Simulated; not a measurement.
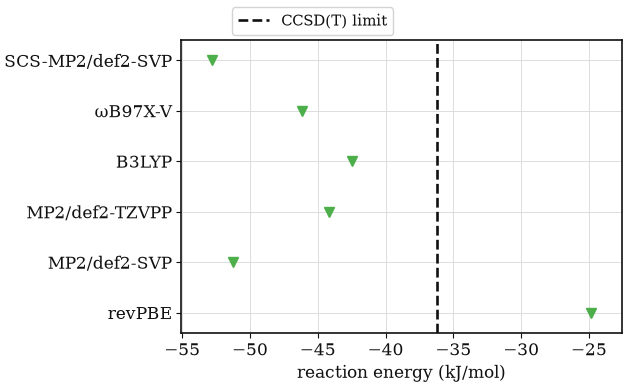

Electronic reaction energy of SnSiH₃Cl₃ (Cl[Si](Cl)(Cl)[SnH3]) + NH₃ (N) → SiNH₂Cl₃ (N[Si](Cl)(Cl)Cl) + SnH₄ ([SnH4]) (SMILES in brackets) at several levels (functionals in def2-TZVPP unless a basis is named), isolated molecules at PBE0-D4 triple-zeta geometries, minima by their frequencies, no zero-point or thermal terms. The line is frozen-core CCSD(T) at the basis limit (MP2 extrapolated from triple and quadruple zeta, plus CCSD(T) less MP2 in a smaller set). No dispersion term is added to B3LYP and revPBE. The distance of SCS-MP2/def2-SVP, MP2/def2-TZVPP and MP2/def2-SVP to the limit includes basis error. Core potentials past Kr. The limit lies 8.9 kJ/mol from CCSD(T)/def2-TZVPP, so the line itself is uncertain by a part of that.

Question: Which level comes closest to the line (CCSD(T) limit), and which misses most?

Answer: Closest B3LYP (−42.5 kJ/mol), against −36.2 kJ/mol; farthest SCS-MP2/def2-SVP (−52.8 kJ/mol).

Question: What do zero-point energy and temperature add?

Answer: Zero-point change −7.9 kJ/mol; at 298.15 K and 1 bar the CCSD(T) limit plus thermal terms gives an enthalpy of reaction of −47.3 and a free energy of −44.7 kJ/mol (harmonic PBE0-D4 modes, ideal gas).

Note: outer-core shells are correlated without core-valence functions, which makes the correlated values less sure; spin-orbit coupling is left out, and with Sn it can shift these values.
